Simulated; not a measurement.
# Single-point calculation of CeTe

System: CeTe (Fm-3m, 2 atoms in the cell).
Method: DFT, PBE, plane waves, PAW, Ueff = 6 eV on Ce f.

The structure was built on a prototype by a generator; it need not be a known phase. The run did not end well. Figures and captions count atoms from 1; the log counts them from 0 in places.

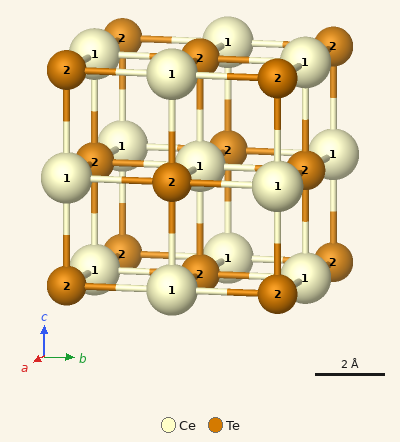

The structure (ball-and-stick view of the cell 4 times as large as that of the calculation, set on its symmetry axes, seen slightly off an axis; atoms are numbered from 1 in the order of the input). An atom can appear more than once, as a periodic image. Near neighbours in the periodic cell (some may lie outside the picture): Ce has 6 Te at 3.17 Å; Te has 6 Ce at 3.17 Å.

### What the run reported

```csv
quantity,value
outcome,stopped at the time limit
space group (tolerance 0.01 Å),Fm-3m (225)
electrons treated,28
free energy,−13557.7152 eV
Fermi energy,12.489 eV
net moment of the cell,1.03 μB
integrated absolute moment,1.08 μB
pressure,3.05 GPa
largest force (length of the vector),under 0.001 eV/Å
hardware,"4 threads of Intel Xeon @ 2.90GHz (Ice Lake), 192 GiB of memory available, shared host"
wall time,61 s (CPU time 3.8 min)
peak memory,0.94 GiB
```

Settings chosen away from the usual ones: kpoints.mp_grid.grid = [6, 6, 6], scf.lower_state_search = "full". The run was cut off by its time limit, so the output is incomplete. Warnings of the run: the search outside the symmetry group is no proof of a minimum; the state was not tested for a lower one.

### The input
```yaml
crystal:
  lattice:
    - [0.0, 3.1729987181, 3.1729987181]
    - [3.1729987181, 0.0, 3.1729987181]
    - [3.1729987181, 3.1729987181, 0.0]
  atoms:
    - { symbol: Ce, position: [0.5, 0.5, 0.5], spin: 1.0 }
    - { symbol: Te, position: [0.0, 0.0, 0.0] }
basis:
  ecutwfc: 420
  ecutrho_ratio: 4
kpoints:
  mp_grid: { grid: [6, 6, 6] }
hamiltonian:
  xc: pbe
  hubbard: { sites: [{ species: Ce, l: f, u_eff: 6.0 }] }
scf:
  occupations: { method: gaussian, width: 0.05 }
  lower_state_search: full
output:
  forces: true
  stress: true
magnetization:
  spin_polarized: true
```

Run as:
```bash
dft run input.yaml --threads 4 --pin off --max-ram 9216MiB --backend cpu --events-out ev --progress --plain --runs-dir out
```

### Log
```
Ce: projections on atomic orbitals take those of the free atom [Kr 4d10] 4f1 5s2 5p6 5d1 6s2, of charge +0.00 (hamiltonian.pseudopotentials.projection_atoms); the dataset's partial waves leave at most 1.4e-5 of an orbital's norm unspanned inside its sphere
Te: projections on atomic orbitals take those of the free atom [Kr] 4d10 5s2 5p4, of charge +0.00 (hamiltonian.pseudopotentials.projection_atoms); the dataset's partial waves leave at most 7.8e-6 of an orbital's norm unspanned inside its sphere
band count auto-derived: 24 (N_el = 28.0; filled up to band 14; 19 by the electrons, moments and atoms)
the run goes by scf.lower_state_search full: where its kind and settings allow, a search for a lower-energy state can add stability tests and further SCF calculations, which can take many times as long as the SCF (see the manual's entry of the key); standard usually adds fewer, off none
Engine: dft, x86_64-unknown-linux-gnu
Pseudopotentials: kind: paw
Pseudopotential: Ce, paw, valence charge 12, recommended cutoff 420 eV (normal), Ce.paw
Pseudopotential: Te, paw, valence charge 16, recommended cutoff 420 eV (normal), Te.paw
Functional definition: PBE
  parameter kappa = 0.804
  parameter beta = 0.06672455060314922
  exchange = pbe_x(kappa = kappa, mu = beta*pi^2/3)
  correlation = pbe_c(beta = beta)
Crystal: 2 atoms, lattice volume = 63.891 Å³
Basis set: ecut = 420 eV, 1243 PW (Γ), exchange–correlation on 60×60×60 points (8 copies of the dense FFT grid, shifted against one another)
Bands: 27, of which v1, the nominal top of the filled ones, is band 14 counted from 1 (13 counted from 0)
Symmetry: 48 space group operations
Space group: Fm-3m (ITA 225), of the structure as read, at distance tolerance 4.0e-5 Å
Magnetic group: BNS 225.116 (UNI 1618), of the structure as read, at distance tolerance 4.0e-5 Å
k-points: 16 of 216
Non-local potential: Ce, projectors of the file, l = 0: 3, l = 1: 2, l = 2: 2, l = 3: 3
Non-local potential: Te, projectors of the file, l = 0: 2, l = 1: 2, l = 2: 2, l = 3: 2
PAW form: soft (Blöchl's): semilocal exchange-correlation on the pseudo side does not see the compensation charge
PAW one-centre angular grid: Ce, 590 points (default); XC on 64 Gauss nodes
PAW one-centre angular grid: Te, 590 points (default); XC on 64 Gauss nodes
Initial density: superposition of atomic densities (chi_scale 0.1, normalization cell, long waves kept (reshape's long-wave potential 0.00 eV rms))
Initial wavefunctions: pseudopotential atomic-orbital guess
Functional: x = pbe(κ = 0.804, μ = 0.2195149727645171), c = pbe(β = 0.06672455060314922)
SCF iter   1: F=—  HF=-13558.399102 eV  |F-HF|=—  |Δ(HF+E_count)|=         —  Δρ=7.66e-2 (↑2.70e-2 ↓7.66e-2)  dr2=1.87e0  dr2_m=5.38e-1  M=1.056 μB ∫|m|=1.074 μB  β_m=0.30  ethr=3.10e-3  ⟨swp⟩=5.9  Hψ=4130  notcnv=0  defer=5
preconditioner: auto → none  [insulator: Δε(μ)=0.060 eV  Ē_g=7.540 eV  σ=0.050 eV  W_gap=0.54  n_scr=14 (ndim 8)  ℏωp=14.7 eV  f_vac=0.002  D(μ)=1.77/eV (n_scr^D=14)  ε∞_Penn≈4.8]
SCF iter   2: F=—  HF=-13557.813529 eV  |F-HF|=—  |Δ(HF+E_count)|=   5.86e-1  Δρ=5.20e-2 (↑1.68e-2 ↓5.20e-2)  dr2=6.23e-1  dr2_m=2.86e-1  M=1.050 μB ∫|m|=1.067 μB  β_m=0.52  ethr=3.10e-3  ⟨swp⟩=3.1  Hψ=1782  notcnv=0
SCF iter   3: F=—  HF=-13557.694838 eV  |F-HF|=—  |Δ(HF+E_count)|=   1.19e-1  Δρ=9.50e-3 (↑5.46e-3 ↓9.50e-3)  dr2=1.67e-2  dr2_m=1.57e-2  M=1.040 μB ∫|m|=1.059 μB  β_m=0.58  ethr=2.23e-3  ⟨swp⟩=2.9  Hψ=1774  notcnv=0
SCF iter   4: F=—  HF=-13557.705024 eV  |F-HF|=—  |Δ(HF+E_count)|=   1.02e-2  Δρ=1.73e-3 (↑1.72e-3 ↓1.73e-3)  dr2=2.66e-3  dr2_m=8.71e-4  M=1.041 μB ∫|m|=1.064 μB  β_m=0.58  ethr=5.96e-5  ⟨swp⟩=2.8  Hψ=1796  notcnv=0
SCF iter   5: F=—  HF=-13557.706597 eV  |F-HF|=—  |Δ(HF+E_count)|=   1.57e-3  Δρ=8.40e-4 (↑8.40e-4 ↓2.70e-4)  dr2=2.88e-4  dr2_m=1.06e-4  M=1.044 μB ∫|m|=1.070 μB  β_m=0.68  ethr=9.49e-6  ⟨swp⟩=2.3  Hψ=1330  notcnv=0
SCF iter   6: F=—  HF=-13557.707147 eV  |F-HF|=—  |Δ(HF+E_count)|=   5.49e-4  Δρ=9.69e-5 (↑6.97e-5 ↓9.69e-5)  dr2=8.57e-6  dr2_m=3.67e-7  M=1.043 μB ∫|m|=1.070 μB  β_m=0.73  ethr=1.03e-6  ⟨swp⟩=2.0  Hψ=1494  notcnv=0
Symmetry: 16 space group operations
k-points: 30 of 216
Initial density: handed on by an earlier stage of this run
SCF iter   1: F=—  HF=-13557.709582 eV  |F-HF|=—  |Δ(HF+E_count)|=         —  Δρ=1.67e-2 (↑1.67e-2 ↓6.59e-4)  dr2=3.55e-2  dr2_m=4.38e-2  M=1.041 μB ∫|m|=1.085 μB  ethr=3.57e-6  ⟨swp⟩=8.8  Hψ=10327  notcnv=0  defer=23
iteration 1: the SCF starts in the orbital order of the open f shells that the search before it chose, by its bands or by converging an SCF in each of two, with that order's moments; no other order was found more than 0.2 meV higher (one found slightly lower counts as degenerate)
preconditioner: auto → none  [insulator: Δε(μ)=0.095 eV  Ē_g=7.816 eV  σ=0.050 eV  W_gap=0.82  n_scr=14 (ndim 8)  ℏωp=14.7 eV  f_vac=0.002  D(μ)=0.72/eV (n_scr^D=0)  ε∞_Penn≈4.5]
SCF iter   2: F=—  HF=-13557.714913 eV  |F-HF|=—  |Δ(HF+E_count)|=   5.33e-3  Δρ=9.38e-4 (↑3.19e-4 ↓9.38e-4)  dr2=1.84e-4  dr2_m=1.63e-4  M=1.034 μB ∫|m|=1.090 μB  β_m=0.30  ethr=3.57e-6  ⟨swp⟩=3.0  Hψ=4646  notcnv=0
SCF iter   3: F=—  HF=-13557.715028 eV  |F-HF|=—  |Δ(HF+E_count)|=   1.15e-4  Δρ=6.79e-4 (↑2.32e-4 ↓6.79e-4)  dr2=8.07e-5  dr2_m=9.33e-5  M=1.034 μB ∫|m|=1.090 μB  β_m=0.65  ethr=6.58e-7  ⟨swp⟩=1.0  Hψ=1620  notcnv=0
SCF iter   4: F=—  HF=-13557.715212 eV  |F-HF|=—  |Δ(HF+E_count)|=   1.84e-4  Δρ=7.19e-5 (↑7.19e-5 ↓6.45e-5)  dr2=9.54e-8  dr2_m=2.70e-6  M=1.030 μB ∫|m|=1.092 μB  β_m=0.75  ethr=3.57e-10  ⟨swp⟩=6.9  Hψ=10093  notcnv=0
SCF iter   5: F=—  HF=-13557.715222 eV  |F-HF|=—  |Δ(HF+E_count)|=   9.79e-6  Δρ=2.49e-5 (↑2.49e-5 ↓2.02e-5)  dr2=6.04e-8  dr2_m=2.81e-7  M=1.029 μB ∫|m|=1.093 μB  β_m=0.88  ethr=3.41e-10  ⟨swp⟩=7.5  Hψ=7820  notcnv=0
iter 6 did not close the SCF: its close was put off for a magnetic moment that had not settled (scf_convergence_deferred on its scf_iter line)
SCF iter   6: F=-13557.715224 eV  HF=-13557.715224 eV  |F-HF|=2.61e-8  |Δ(HF+E_count)|=   1.77e-6  Δρ=7.54e-6 (↑7.54e-6 ↓5.77e-6)  dr2=9.73e-8  dr2_m=1.78e-8  M=1.029 μB ∫|m|=1.093 μB  β_m=0.78  ethr=2.16e-10  ⟨swp⟩=6.9  Hψ=7153  notcnv=0
iter 7 did not close the SCF: its close was put off for a magnetic moment that had not settled (scf_convergence_deferred on its scf_iter line)
SCF iter   7: F=-13557.715224 eV  HF=-13557.715224 eV  |F-HF|=1.12e-8  |Δ(HF+E_count)|=   5.35e-8  Δρ=3.88e-6 (↑3.22e-6 ↓3.88e-6)  dr2=1.37e-8  dr2_m=6.03e-9  M=1.029 μB ∫|m|=1.093 μB  β_m=0.79  ethr=2.16e-10  ⟨swp⟩=2.8  Hψ=5238  notcnv=0
SCF iter   8: F=-13557.715224 eV  HF=-13557.715224 eV  |F-HF|=1.38e-9  |Δ(HF+E_count)|=   3.26e-8  Δρ=1.10e-6 (↑9.67e-7 ↓1.10e-6)  dr2=5.81e-10  dr2_m=5.09e-10  M=1.028 μB ∫|m|=1.093 μB  ethr=4.88e-11  ⟨swp⟩=2.1  Hψ=4604  notcnv=0
SCF 1 converged in 8 iterations: F = -13557.715224 eV  dr2 = 5.81e-10
  greatest PAW one-centre occupation: 0.998 electrons in one spin orbital (limit 2), on the Te atom at site 1 (counted from 0), in its partial waves of l = 2
Symmetry: 1 space group operations
k-points: 112 of 216 (time reversal used)
Initial density: read from a saved state, or passed on in memory by an earlier SCF of this step, an earlier step, the calling program or the single point that the run made first
Starting moments: Σ|m| = 1 μB on 1 of 2 sites; this step starts from the density that it was given
iter 1 solved again at ethr=1.41e-7 eV; its pass at ethr=3.10e-3 eV (dr2=3.94e-5 eV) is discarded
SCF iter   1: F=—  HF=-13557.715224 eV  |F-HF|=—  |Δ(HF+E_count)|=         —  Δρ=1.16e-6 (↑1.04e-6 ↓1.16e-6)  dr2=6.70e-10  dr2_m=5.22e-10  M=1.028 μB ∫|m|=1.093 μB  β_m=0.30  ethr=1.41e-7  ⟨swp⟩=3.0  Hψ=46004  notcnv=0
eigensolver tolerance schedule: the retry pair's looser diagonalisation over-reported the residual by 58833.13 of it (diagonalisation noise at an unbounded share of the residual, at the tolerance the schedule requests for it); recorded, not acted on — ethr = c·dr2/N_el stays at c = 1.0e-1
preconditioner: auto → none  [insulator: Δε(μ)=0.085 eV  Ē_g=8.209 eV  σ=0.050 eV  W_gap=0.61  n_scr=14 (ndim 8)  ℏωp=14.7 eV  f_vac=0.002  D(μ)=0.74/eV (n_scr^D=0)  ε∞_Penn≈4.2]
SCF iter   2: F=-13557.715224 eV  HF=-13557.715224 eV  |F-HF|=1.29e-9  |Δ(HF+E_count)|=   2.09e-8  Δρ=8.23e-7 (↑7.50e-7 ↓8.23e-7)  dr2=1.27e-10  dr2_m=3.40e-10  M=1.028 μB ∫|m|=1.093 μB  ethr=2.39e-12  ⟨swp⟩=4.9  Hψ=17481  notcnv=0
SCF 2 converged in 2 iterations: F = -13557.715224 eV  dr2 = 1.27e-10
WARN: whether a lower state lies outside the crystal's symmetry, under which the result stands, is not known: an SCF from the run's close, with 47 of the crystal's symmetry operations given up (112 k-points in place of 16), closed level with the result, and what stands of its close settles nothing
SCF converged after 14 iterations (6 of them in the search for the orbital order of the open f shells)
Magnetization: 1.0285 μB (14.5142 up, 13.4858 down)
Absolute magnetization: 1.0754 μB (∫|ρ↑−ρ↓|, with the PAW one-centre terms)
Spin contamination: 0.0069 ħ² per cell (⟨S²⟩ above its minimum at these occupations)
Per-site moments (μB) at R_I (Å): [(0.9995112452464557, 1.3088619712162501), (-0.010977130150715655, 1.3088619712162501)]
Free energy (F): -13557.715224 eV
Harris-Foulkes:  -13557.715224 eV  (|F-HF|=1.38e-9)
Internal energy: -13557.714299 eV  (E = F + TS)
E sigma→0 (E₀):  -13557.714762 eV
Entropy (-TS):   -0.000924 eV (-0.462 meV/atom)
Fermi energy:    12.489244 eV
--- Per-component energies (eV) ---
  E_band       = -260.617145
  E_kinetic    = 549.873622
  E_local      = -1666.968328  (includes V_loc(G=0)·N_el)
  E_nonlocal   = -347.544837
  E_hartree    = 952.506426
  E_xc         = -347.203633
  E_vxc        = -351.629146  (∫ρ·V_xc dr)
  E_hubbard    = 0.235139  (on-site DFT+U / exact-exchange correction)
  E_vhub       = -2.750266  (the Hubbard potential's part of the band-sum identity)
  E_paw        = -10143.159649  (= ΣΔE_a)
  E_vpaw       = -346.612144  (= ΣTr[D̂ρ^β])
  E_aug_tail   = -0.000229  (compensation charges beyond the density's cutoff)
  E_ewald      = -2555.452812
  E_smearing   = -0.000924  (= −TS)
  E_closure    = 0.000000  (closes the sum)
  Σ components = -13557.715224   (vs F -13557.715224, Δ=0.00e0)
--- Forces (eV/Å), atoms counted from 1 ---
  atom   1  Ce     0.00000000    -0.00000000     0.00000000
  atom   2  Te     0.00000000     0.00000000     0.00000000
  max |Σ_I F_I| component: 3.25e-30 eV/Å
--- Stress (GPa, compression-positive) ---
        3.004669       0.000000       0.000000
        0.000000       3.073273       0.000000
        0.000000       0.000000       3.073273
  P = ⅓ Tr σ = 3.0504 GPa (30.504 kbar)
--- Band table (eV; the first three rows and the last of 60) ---
  k-point 0 ↑: bands = ["-25.1027", "-25.1018", "-25.0778", "-25.0767", "-25.0767", "-23.3588", "-6.0713", "-6.0712", "-6.0712", "-0.1216", "8.4508", "10.2142", "10.2323", "10.2323", "12.1182", "12.1182", "12.1754", "12.7558", "12.8172", "14.0108", "14.7637", "14.7637", "14.8096", "14.9869", "15.3208", "15.3208", "18.1001"]
  k-point 1 ↑: bands = ["-25.1028", "-25.1018", "-25.0777", "-25.0766", "-25.0766", "-23.3541", "-6.1778", "-6.0738", "-6.0737", "0.1429", "8.4250", "9.0152", "9.4887", "9.4942", "12.4166", "12.5323", "12.5502", "13.8237", "13.8248", "14.7557", "14.7727", "14.9133", "14.9328", "15.2753", "15.4287", "15.5351", "18.8551"]
  k-point 2 ↑: bands = ["-25.1029", "-25.1019", "-25.0773", "-25.0763", "-25.0763", "-23.3447", "-6.3748", "-6.0787", "-6.0785", "0.7041", "7.5045", "8.3788", "8.6409", "8.6547", "13.0326", "13.4790", "13.5035", "14.6117", "14.7080", "14.7216", "14.9103", "15.0442", "15.1335", "16.3207", "16.5328", "16.5745", "19.5338"]
  k-point 29 ↓: bands = ["-25.1108", "-25.1035", "-25.0793", "-25.0786", "-25.0778", "-22.8704", "-5.9563", "-5.8758", "-5.8558", "0.5089", "8.5484", "8.5798", "8.9697", "12.1485", "14.2703", "14.5223", "15.1033", "15.1635", "15.1948", "15.2730", "15.4018", "15.4937", "15.4956", "15.6954", "16.2537", "17.5635", "19.5664"]
Occupation matrices written to [file]
Error: SIGTERM received: cancelled ahead of the end of the searches for a lower state and the checks behind the self-consistent cycle: the result that stood is reported, with what was made of it, and may lie above the state on which the run would have ended. Run again (if it sets checkpoint.write, name a new directory there), the deck makes the searches and checks
```
